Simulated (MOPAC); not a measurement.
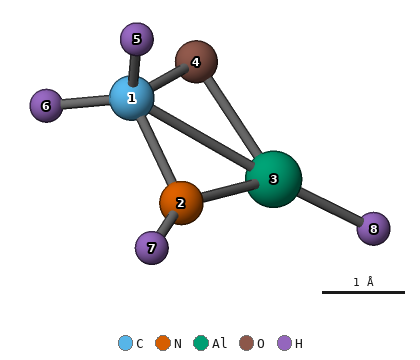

**Figure 1.** The structure as given in the input (ball-and-stick view, seen at a tilt; atoms are numbered from 1 in the order of the input). Sticks mark near contacts.

**Run report: CH4AlNO, geometry relaxation (part 1 of 3)**

CH4AlNO, computed with PM3, closed shell, COSMO solvent acetone (MOPAC 23.2.5).

The geometry comes from this level: PBE0-D4/def2-TZVP.

### Output
```
MOPAC v23.2.5
PM3 CALCULATION RESULTS

 *  PM3        - The PM3 Hamiltonian to be used
 *  EPS=20.5   - USE COSMO IMPLICIT SOLVATION MODEL
 *  THREADS=1  - MULTI-THREADING NOT USED
 *  CYCLES=    - DO A MAXIMUM OF 200 STEPS
 *  GNORM      - EXIT WHEN GRADIENT NORM DROPS BELOW 0.050
 *  AUX        - OUTPUT AUXILIARY INFORMATION
PM3 GNORM=0.05 EPS=20.5 CYCLES=200 THREADS=1 AUX(PRECISION=6) SYMMETRY
 optimise+frequencies of CH4AlNO

  ATOM    CHEMICAL      BOND LENGTH      BOND ANGLE     TWIST ANGLE
 NUMBER    SYMBOL       (ANGSTROMS)      (DEGREES)       (DEGREES)
   (I)                     NA:I           NB:NA:I       NC:NB:NA:I       NA    NB    NC
     1       C          0.00000000       0.0000000       0.0000000        0     0     0
     2       N          1.46551800  *    0.0000000       0.0000000        1     0     0
     3      Al          1.75826700  *   87.4087500  *    0.0000000        2     1     0
     4       O          1.42332900  *  102.4646700  *    0.0044600  *     1     2     3
     5       H          1.09876700  *  109.8746100  *  120.0120200  *     1     4     3
     6       H          1.09871500  *  109.0461700  * -120.4662600  *     1     5     4
     7       H          1.00241700  *  120.1981700  *  -62.0143500  *     2     1     6
     8       H          1.56863800  *  136.1991600  *  179.9972300  *     3     4     1

          CARTESIAN COORDINATES

    NO.       ATOM           X           Y           Z

     1         C          0.0000      0.0000      0.0000
     2         N          1.4655      0.0000      0.0000
     3        Al          1.3860      1.7565      0.0000
     4         O         -0.3072      1.3898     -0.0001
     5         H         -0.4241     -0.4762      0.8948
     6         H         -0.4241     -0.4762     -0.8947
     7         H          1.9697     -0.8664      0.0005
     8         H          2.2627      3.0572     -0.0001

           Empirical Formula: C H4 N O Al  =     8 atoms

      MOLECULAR POINT GROUP   :   Cs

      RHF CALCULATION, NO. OF DOUBLY OCCUPIED LEVELS = 11

          Geometry optimization using EF

          DIAGONAL MATRIX USED AS START HESSIAN
```

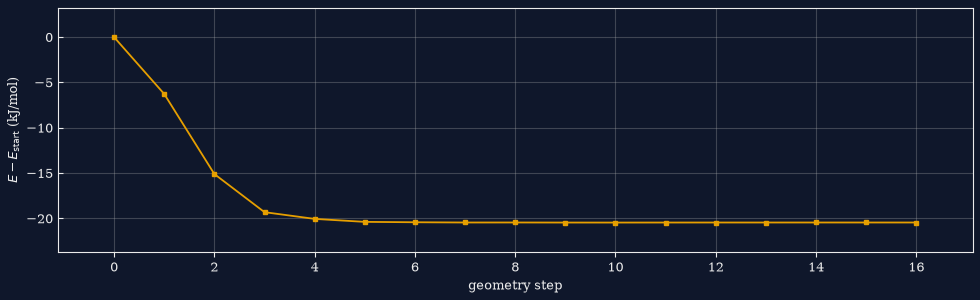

**Figure 2.** Progress of the relaxation, step by step (steps are counted from 0).

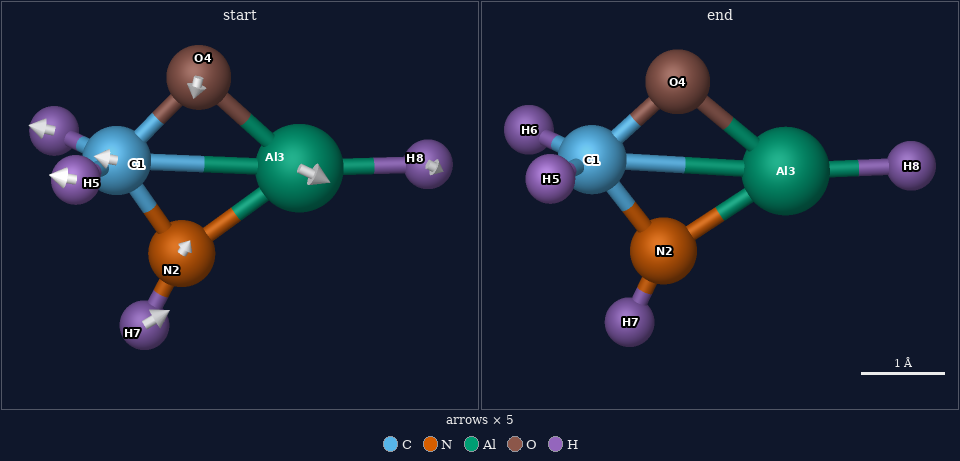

**Figure 3.** Before (left) and after (right) the relaxation, at one scale (ball-and-stick view, seen at a tilt). The white arrows give the displacements, magnified 5 times. The largest move after the best rigid fit is that of Al3, 0.086 Å. Largest moves by element: Al 0.086 Å, H 0.072 Å, C 0.058 Å, O 0.056 Å, N 0.040 Å. Among the contacts that change: C1–Al3 2.237 → 2.375 Å, Al3–O4 1.732 → 1.787 Å, Al3–H8 1.569 → 1.531 Å, C1–N2 1.466 → 1.493 Å. Among the angles that change: N2–C1–O4 102.5° → 96.4°, C1–N2–Al3 87.4° → 93.3°, C1–O4–Al3 89.8° → 95.3°. Over 16 geometry steps the energy falls by 20.4 kJ/mol. (Atoms are counted from 1 in the order of the input.)

```
 CYCLE:     1 TIME:   0.008 TIME LEFT:  2.00D  GRAD.:   114.879 HEAT: -37.45847
 CYCLE:     2 TIME:   0.012 TIME LEFT:  2.00D  GRAD.:    78.219 HEAT: -38.95598
 CYCLE:     3 TIME:   0.004 TIME LEFT:  2.00D  GRAD.:    30.520 HEAT: -41.06625
 CYCLE:     4 TIME:   0.004 TIME LEFT:  2.00D  GRAD.:    16.242 HEAT: -42.07179
 CYCLE:     5 TIME:   0.008 TIME LEFT:  2.00D  GRAD.:     8.472 HEAT: -42.24894
 CYCLE:     6 TIME:   0.004 TIME LEFT:  2.00D  GRAD.:     2.307 HEAT: -42.32747
 CYCLE:     7 TIME:   0.004 TIME LEFT:  2.00D  GRAD.:     2.122 HEAT: -42.33769
 CYCLE:     8 TIME:   0.004 TIME LEFT:  2.00D  GRAD.:     1.671 HEAT: -42.34400
 CYCLE:     9 TIME:   0.004 TIME LEFT:  2.00D  GRAD.:     0.784 HEAT: -42.34358
 CYCLE:    10 TIME:   0.004 TIME LEFT:  2.00D  GRAD.:     0.561 HEAT: -42.34529
 CYCLE:    11 TIME:   0.004 TIME LEFT:  2.00D  GRAD.:     0.614 HEAT: -42.34563
 CYCLE:    12 TIME:   0.004 TIME LEFT:  2.00D  GRAD.:     0.450 HEAT: -42.34480
 CYCLE:    13 TIME:   0.004 TIME LEFT:  2.00D  GRAD.:     0.234 HEAT: -42.34436
 CYCLE:    14 TIME:   0.004 TIME LEFT:  2.00D  GRAD.:     0.158 HEAT: -42.34426
 CYCLE:    15 TIME:   0.008 TIME LEFT:  2.00D  GRAD.:     0.088 HEAT: -42.34393
 CYCLE:    16 TIME:   0.004 TIME LEFT:  2.00D  GRAD.:     0.052 HEAT: -42.34402
 CYCLE:    17 TIME:   0.004 TIME LEFT:  2.00D  GRAD.:     0.032 HEAT: -42.34407

     GRADIENT =  0.03204 IS LESS THAN CUTOFF =  0.05000

 -------------------------------------------------------------------------------
 PM3 GNORM=0.05 EPS=20.5 CYCLES=200 THREADS=1 AUX(PRECISION=6) SYMMETRY
 optimise+frequencies of CH4AlNO

     GEOMETRY OPTIMISED USING EIGENVECTOR FOLLOWING (EF).
     SCF FIELD WAS ACHIEVED

                              PM3 CALCULATION

          FINAL HEAT OF FORMATION =        -42.34407 KCAL/MOL =    -177.16761 KJ/MOL
          VAN DER WAALS AREA      =        104.82 SQUARE ANGSTROMS

          DIELECTRIC ENERGY       =         -0.26763 EV
          COSMO AREA              =        104.82 SQUARE ANGSTROMS
          COSMO VOLUME            =         92.55 CUBIC ANGSTROMS

          GRADIENT NORM           =          0.03204          =       0.01133 PER ATOM
          IONIZATION POTENTIAL    =          9.373938 EV
          HOMO LUMO ENERGIES (EV) =         -9.374 -1.163
          NO. OF FILLED LEVELS    =         11
          MOLECULAR WEIGHT        =         73.0302         POINT GROUP:  Cs

          MOLECULAR DIMENSIONS (Angstroms)

            Atom       Atom       Distance
            H     8    H     5     4.63487
            H     7    O     4     3.08509
            H     5    H     6     1.75941

          SCF CALCULATIONS        =         21

          WALL-CLOCK TIME         =      0.098 SECONDS
          COMPUTATION TIME        =      0.096 SECONDS

  ATOM    CHEMICAL      BOND LENGTH      BOND ANGLE     TWIST ANGLE
 NUMBER    SYMBOL       (ANGSTROMS)      (DEGREES)       (DEGREES)
   (I)                     NA:I           NB:NA:I       NC:NB:NA:I       NA    NB    NC
     1       C          0.00000000       0.0000000       0.0000000        0     0     0
     2       N          1.49256566  *    0.0000000       0.0000000        1     0     0
     3      Al          1.76284412  *   93.2996879  *    0.0000000        2     1     0
     4       O          1.40717239  *   96.3775698  *   -0.0763026  *     1     2     3
     5       H          1.10601717  *  111.5586205  *  119.3713978  *     1     4     3
     6       H          1.10596920  *  108.4528172  * -123.2368381  *     1     5     4
     7       H          0.98195076  *  119.4166892  *  -62.9126965  *     2     1     6
     8       H          1.53083871  *  137.8739115  *  179.6379211  *     3     4     1

                             CARTESIAN COORDINATES

   1    C        0.000000000     0.000000000     0.000000000
   2    N        1.492565661     0.000000000     0.000000000
   3   Al        1.594032480     1.759921551     0.000000000
   4    O       -0.156308544     1.398462833     0.001862379
   5    H       -0.455077263    -0.460998994     0.896470073
   6    H       -0.454331708    -0.458271167    -0.898186010
   7    H        1.974858144    -0.855348214    -0.000832800
   8    H        2.498278771     2.995141070    -0.006208204

           Empirical Formula: C H4 N O Al  =     8 atoms

      MOLECULAR POINT GROUP   :   Cs

                  EIGENVALUES
 -37.20055 -28.71025 -21.86637 -17.17847 -15.78644 -15.44250 -12.70974 -11.94482
 -11.49672 -10.83854  -9.37394  -1.16306  -0.42189   1.48105   2.75957   3.59302
   4.14320   4.41048   4.98352   5.98990

              NET ATOMIC CHARGES AND DIPOLE CONTRIBUTIONS

  ATOM NO.   TYPE          CHARGE      No. of ELECS.   s-Pop       p-Pop
    1          C           0.103728        3.8963     1.16409     2.73218
    2          N          -0.165823        5.1658     1.44966     3.71616
    3         Al           0.609055        2.3909     0.56677     1.82417
    4          O          -0.532994        6.5330     1.82820     4.70479
    5          H           0.053144        0.9469     0.94686
    6          H           0.052955        0.9470     0.94704
    7          H           0.087899        0.9121     0.91210
    8          H          -0.207963        1.2080     1.20796
 DIPOLE           X         Y         Z       TOTAL
 POINT-CHG.     1.981    -2.019     0.001     2.829
 HYBRID        -0.340    -0.959    -0.000     1.017
 SUM            1.641    -2.978     0.001     3.400

          ATOMIC ORBITAL ELECTRON POPULATIONS

     Atom    s        px        py        pz
    1  C   1.16409   0.88591   0.85503   0.99124
    2  N   1.44966   1.03120   1.14373   1.54122
    3 Al   0.56677   0.50252   0.70239   0.61926
    4  O   1.82820   1.68938   1.18099   1.83442
    5  H   0.94686
    6  H   0.94704
    7  H   0.91210
    8  H   1.20796

                              PM3 CALCULATION RESULTS

 *  PM3        - The PM3 Hamiltonian to be used
 *  EPS=20.5   - USE COSMO IMPLICIT SOLVATION MODEL
 *  OLDGEO     - PREVIOUS GEOMETRY TO BE USED
 *  FORCE      - FORCE CALCULATION SPECIFIED
 *  THREADS=1  - MULTI-THREADING NOT USED
 *  AUX        - OUTPUT AUXILIARY INFORMATION
 *  THERMO     - THERMODYNAMIC QUANTITIES TO BE CALCULATED
PM3 FORCE OLDGEO THERMO EPS=20.5 AUX(PRECISION=6) THREADS=1
 vibrations at the optimised geometry

  ATOM    CHEMICAL      BOND LENGTH      BOND ANGLE     TWIST ANGLE
 NUMBER    SYMBOL       (ANGSTROMS)      (DEGREES)       (DEGREES)
   (I)                     NA:I           NB:NA:I       NC:NB:NA:I       NA    NB    NC
     1       C          0.00000000       0.0000000       0.0000000        0     0     0
     2       N          1.49256566  *    0.0000000       0.0000000        1     0     0
     3      Al          1.76284412  *   93.2996879  *    0.0000000        2     1     0
     4       O          1.40717239  *   96.3775698  *   -0.0763026  *     1     2     3
     5       H          1.10601717  *  111.5586205  *  119.3713978  *     1     4     3
     6       H          1.10596920  *  108.4528172  * -123.2368381  *     1     5     4
     7       H          0.98195076  *  119.4166892  *  -62.9126965  *     2     1     6
     8       H          1.53083871  *  137.8739115  *  179.6379211  *     3     4     1

          CARTESIAN COORDINATES

    NO.       ATOM           X           Y           Z

     1         C          0.0000      0.0000      0.0000
     2         N          1.4926      0.0000      0.0000
     3        Al          1.5940      1.7599      0.0000
     4         O         -0.1563      1.3985      0.0019
     5         H         -0.4551     -0.4610      0.8965
     6         H         -0.4543     -0.4583     -0.8982
     7         H          1.9749     -0.8553     -0.0008
     8         H          2.4983      2.9951     -0.0062

           Empirical Formula: C H4 N O Al  =     8 atoms

      MOLECULAR POINT GROUP   :   Cs

      RHF CALCULATION, NO. OF DOUBLY OCCUPIED LEVELS = 11

          HEAT OF FORMATION =     -42.344058 KCALS/MOLE

          CARTESIAN COORDINATE DERIVATIVES

   NUMBER  ATOM         X            Y            Z

     1       C      0.020519     0.729330    -0.050625
     2       N      0.019982    -0.665162     0.013382
     3      Al     -0.017023    -0.003076     0.048207
     4       O      0.013383    -0.020521    -0.003898
     5       H     -0.017796    -0.019342    -0.030460
     6       H     -0.005352    -0.006555     0.034079
     7       H     -0.018454    -0.020323    -0.013561
     8       H      0.004741     0.005649     0.002877

 DIPOLE           X         Y         Z       TOTAL
 POINT-CHG.     1.980    -2.018     0.001     2.827
 HYBRID        -0.339    -0.958    -0.000     1.016
 SUM            1.641    -2.976     0.001     3.398

          GRADIENT NORM =   0.99248

          MOLECULAR WEIGHT =   73.03

          ROTATIONAL CONSTANTS IN CM(-1)

          A =    0.41347309   B =    0.23654309   C =    0.15495414

           PRINCIPAL MOMENTS OF INERTIA IN UNITS OF 10**(-40)*GRAM-CM**2

          A =       67.7015   B =      118.3410   C =      180.6519

          ORIENTATION OF MOLECULE IN FORCE CALCULATION

    NO.       ATOM         X         Y         Z

     1          C      -0.8901   -0.9734   -0.0003
     2          N       0.6024   -0.9734   -0.0003
     3         Al       0.7039    0.7865   -0.0003
     4          O      -1.0464    0.4250    0.0016
     5          H      -1.3452   -1.4344    0.8962
     6          H      -1.3445   -1.4317   -0.8985
     7          H       1.0847   -1.8288   -0.0011
     8          H       1.6081    2.0217   -0.0065

    FIRST DERIVATIVES WILL BE USED IN THE CALCULATION OF SECOND DERIVATIVES

          ESTIMATED TIME TO COMPLETE CALCULATION =        0.56 SECONDS

    FOR POINT-GROUP Cs   THERE ARE   2 UNIQUE SYMMETRY FUNCTIONS.

 STEP:   1 TIME =     0.01 SECS, INTEGRAL =      0.01 TIME LEFT: 172799.98
 STEP:   2 TIME =     0.01 SECS, INTEGRAL =      0.02 TIME LEFT: 172799.97
 STEP:   3 TIME =     0.01 SECS, INTEGRAL =      0.03 TIME LEFT: 172799.96
 STEP:   4 TIME =     0.01 SECS, INTEGRAL =      0.04 TIME LEFT: 172799.95
 STEP:   5 TIME =     0.01 SECS, INTEGRAL =      0.05 TIME LEFT: 172799.94
 STEP:   6 TIME =     0.01 SECS, INTEGRAL =      0.05 TIME LEFT: 172799.93
 STEP:   7 TIME =     0.01 SECS, INTEGRAL =      0.07 TIME LEFT: 172799.92
 STEP:   8 TIME =     0.01 SECS, INTEGRAL =      0.07 TIME LEFT: 172799.91
 STEP:   9 TIME =     0.01 SECS, INTEGRAL =      0.09 TIME LEFT: 172799.90
 STEP:  10 TIME =     0.01 SECS, INTEGRAL =      0.09 TIME LEFT: 172799.89
 STEP:  11 TIME =     0.01 SECS, INTEGRAL =      0.10 TIME LEFT: 172799.89
 STEP:  12 TIME =     0.01 SECS, INTEGRAL =      0.11 TIME LEFT: 172799.88
 STEP:  13 TIME =     0.01 SECS, INTEGRAL =      0.12 TIME LEFT: 172799.87
 STEP:  14 TIME =     0.01 SECS, INTEGRAL =      0.13 TIME LEFT: 172799.86
 STEP:  15 TIME =     0.01 SECS, INTEGRAL =      0.14 TIME LEFT: 172799.85
 STEP:  16                       INTEGRAL =      0.14 TIME LEFT: 172799.85
 STEP:  17                       INTEGRAL =      0.14 TIME LEFT: 172799.85
 STEP:  18                       INTEGRAL =      0.14 TIME LEFT: 172799.85
 STEP:  19 TIME =     0.01 SECS, INTEGRAL =      0.15 TIME LEFT: 172799.84
 STEP:  20 TIME =     0.01 SECS, INTEGRAL =      0.16 TIME LEFT: 172799.83
 STEP:  21 TIME =     0.01 SECS, INTEGRAL =      0.17 TIME LEFT: 172799.82
 STEP:  22 TIME =     0.01 SECS, INTEGRAL =      0.18 TIME LEFT: 172799.81
 STEP:  23 TIME =     0.01 SECS, INTEGRAL =      0.18 TIME LEFT: 172799.80
 STEP:  24 TIME =     0.01 SECS, INTEGRAL =      0.20 TIME LEFT: 172799.79

(To convert to Hartree/Bohr^2, multiply by (10^(-21) x N x a0^2)/(4.184 x 627.51) =  0.0642)

           FORCE MATRIX IN MILLIDYNES/ANGSTROM

                  C  1       N  2      Al  3       O  4       H  5       H  6
 ------------------------------------------------------------------------------
     C    1  14.595481
     N    2   4.114548  13.667458
    Al    3   1.763309   4.210952   9.380448
     O    4   5.094834   1.360496   3.882935   7.859619
     H    5   4.448668   0.373040   0.072444   0.386906   4.808146
     H    6   4.446872   0.370863   0.071575   0.386260   0.482210   4.808146
     H    7   0.348054   6.758852   0.272846   0.127506   0.027237   0.027269
     H    8   0.075422   0.108972   2.009519   0.106290   0.008623   0.006370

                  H  7       H  8
 ------------------------------
     H    7   7.113856
     H    8   0.014693   2.120480

          HEAT OF FORMATION =     -42.344058 KCALS/MOLE

          ZERO POINT ENERGY      32.989 KCAL/MOL

           NORMAL COORDINATE ANALYSIS (Total motion = 1 Angstrom)

   Root No.       1         2         3         4         5         6         7         8

                 1 A"      2 A"      1 A'      3 A"      2 A'      3 A'      4 A"      5 A"

                 163.9     425.8     495.7     532.9     586.2     779.9     902.0     934.8
```
